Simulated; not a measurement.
```yaml
atoms:
  - { symbol: C, position_ang: [-0.6319, -0.0794, -0.2653] }
  - { symbol: P, position_ang: [0.9052, -0.1120, -1.2470] }
  - { symbol: Sn, position_ang: [0.3721, 1.6879, 0.6020] }
  - { symbol: Te, position_ang: [0.8006, -1.1694, 1.0245] }
  - { symbol: H, position_ang: [-1.5836, -0.5801, -0.4705] }
```

Geometry: PBE0-D3(BJ)/def2-SVP; core potentials replace the inner electrons of Sn and Te.

Theory: isolated molecule in a Gaussian basis; Kohn-Sham density functional theory, functional PBE0.

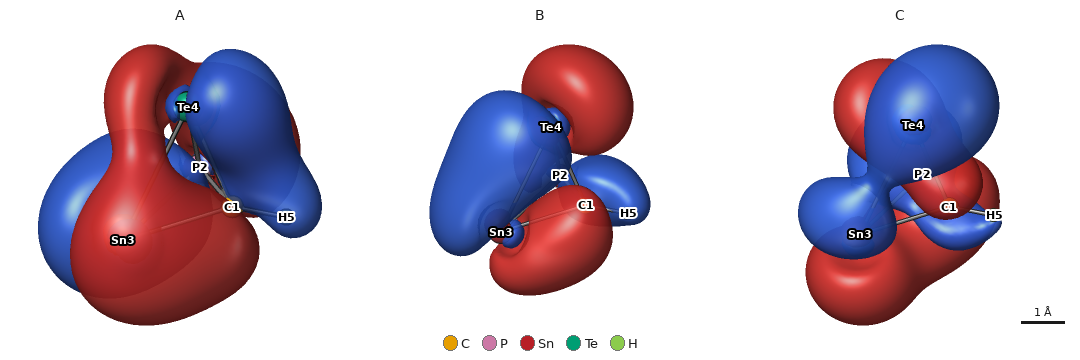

CHPSnTe. Three frontier orbitals at ±0.06 Å⁻³ᐟ² (red and blue are the two phases), in no order.

Question: Order the three orbitals by energy and name them.

Answer: B is the HOMO−1 (−6.67 eV). By Hirshfeld shares it lies mainly on Te4 (about 50 %), Sn3 (about 20 %), C1 (about 20 %) and P2 (about 10 %). A is the HOMO (−5.92 eV). By Hirshfeld shares it lies mainly on P2 (about 40 %), Sn3 (about 30 %), Te4 (about 15 %) and C1 (about 10 %). C is the LUMO (−1.82 eV). By Hirshfeld shares it lies mainly on P2 (about 35 %), Te4 (about 35 %), Sn3 (about 20 %) and C1 (about 5 %).

Question: What is the HOMO–LUMO gap?

Answer: 4.10 eV between the orbital energies.

The run behind this (5 atoms in its input) needed 14 s of wall time on one thread of Arm Neoverse V2. Command: `dft run input.yaml --threads 1 --pin off --max-ram 2610MiB --events-out events.jsonl --progress --plain --runs-dir runs`. The host was shared with other jobs. The program was a development build.
